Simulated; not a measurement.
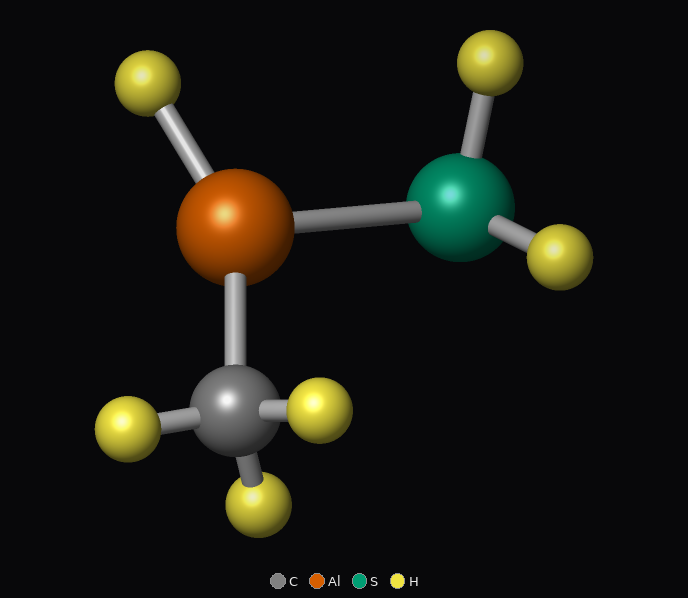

State: charge +1, singlet. The computed structure is the end point of a PBE0-D4/def2-TZVP optimisation. No frequency run is at hand to confirm it as a minimum.

Draw it as a skeletal formula.

SMILES: [CH3][AlH][SH2+]

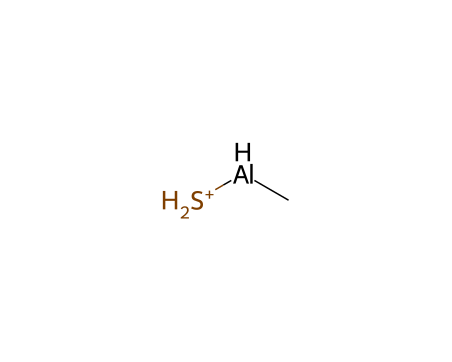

Cost: the PBE0-D4/def2-TZVP relaxation behind this (9 atoms in its input) took 2.1 min (wall time) on 2 threads of Arm Neoverse V1. The host was shared, so the time is rough. The program was a development build.
